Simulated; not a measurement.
# States layer by layer in Si(111)-(1x1)-Br, top site, H below

The density of states of Si(111)-(1x1)-Br, top site, H below, projected onto the atoms of each layer (PBE, 12 × 12 k-points in the plane). Symbols along the top name the layers, the dashed line is the valence edge. The brightest or darkest 1 % of values share one colour.

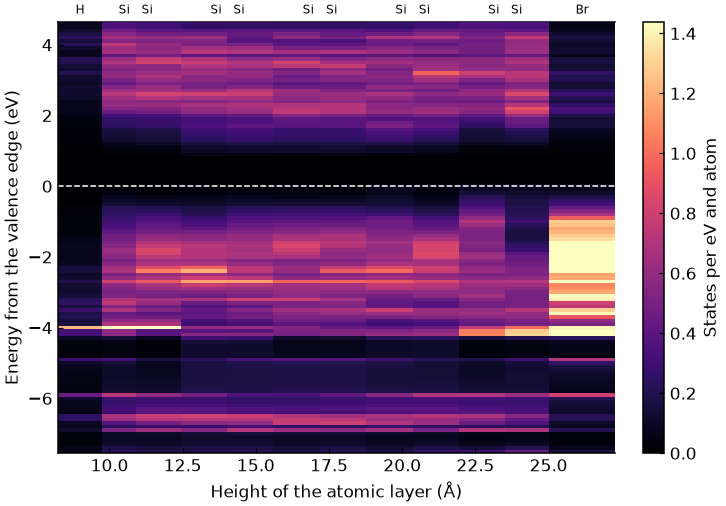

On this mesh of k-points the gap is 0.79 eV, and no layer has states in it. In the top 1 eV of the valence band the Br layer at 26.1 Å has the most states per atom (0.36 per eV), in the lowest 1 eV of the conduction band the Si layer at 20.0 Å (0.23). Only some of the empty bands were computed, so the map stops below the last of them and may lack states near its top.

Measured cost: 36 s on 4 threads of Intel Xeon Platinum 8488C (Sapphire Rapids), shared host (SCF, bands and DOS, PBE, Si10HBr, 12 atoms, k-mesh 12×12×1, cutoff 420 eV).
